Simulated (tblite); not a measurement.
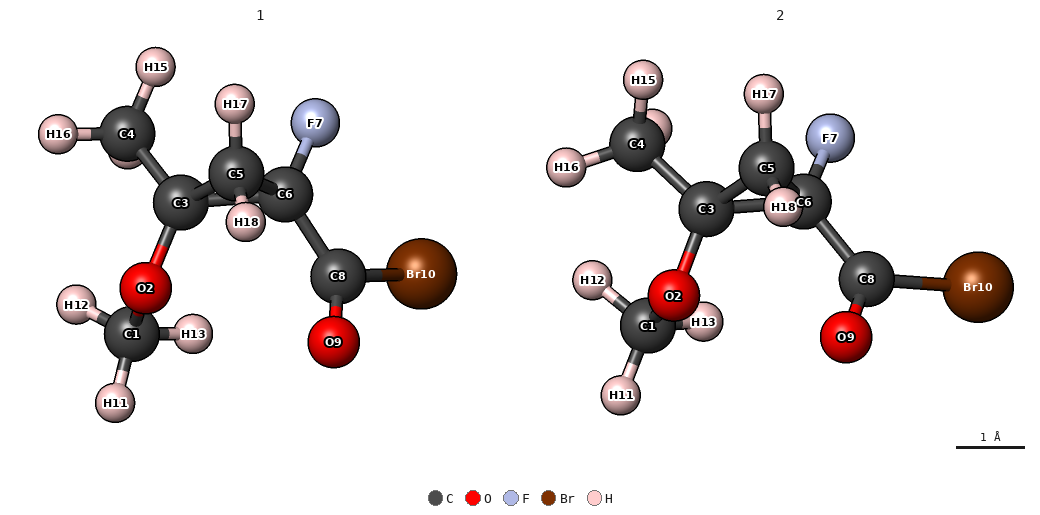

Two geometries of C6H8BrFO2, drawn at one scale. One is the start of a relaxation, the other its converged end. The picture is a ball-and-stick view, seen at a tilt.

Theory: tblite 0.8.0, GFN2-xTB geometry optimisation, gas phase. 

Q: Which geometry has the lower energy?

A: Structure 1 is the relaxed one. After 95 geometry steps the energy has fallen by 0.746 eV. The Br atom moves most after the best rigid fit: 0.87 Å. By element the largest moves are Br 0.87 Å, H 0.78 Å, F 0.51 Å, C 0.27 Å, O 0.27 Å. Among the contacts that change: C–C 1.479 → 1.558 Å, C–C 1.503 → 1.456 Å, C–H 1.133 → 1.093 Å, Br–C 1.929 → 1.964 Å. Bond angles that change, for instance: C–C–C 109.4° → 119.7°, C–O–C 107.1° → 116.1°, C–C–O 119.5° → 127.8°. Among other motions, torsion angles change about C–C by about 30°, C–C by about 20°.
